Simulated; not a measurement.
# States across Y/BeSe/Pb

The density of states of Y/BeSe/Pb, layer by layer along the current (PBE). Dotted lines bound the barrier, the dashed one is the Fermi level; the scale's end colour stands for higher values too. The parts are Y hcp (0001), BeSe zinc blende (111) and Pb fcc (111). To fit on one net, parts of the stack are strained in the plane by up to 3.0 %. Spin–orbit coupling is left out, which changes the bands of Pb strongly. The stack stands between vacuum, so its outermost layers are free surfaces. The barrier is polar; its Se face lies on the left electrode.

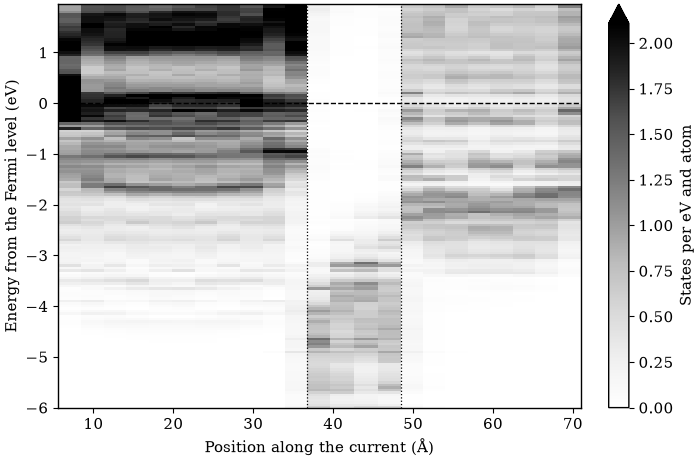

Within 0.15 eV of the Fermi level the layers inside the left electrode have about 1.9 states per eV and atom and those inside the right one about 0.34; the barrier's first layer has 0.033 (Be/Se), its last one 0.038 (Be/Se), and those between them about 0.0051. States of a metal reach a little way into an insulator beside it; here few of them are left in the middle. Only some of the empty bands were computed, so the map stops below the last of them and may lack states near its top.

Run time: 3.5 min on 4 threads of Arm Neoverse V1, shared host (SCF, transmission and DOS, PBE, Y11Be4Pb8Se4, 27 atoms, k-mesh 8×8×1, cutoff 420 eV).
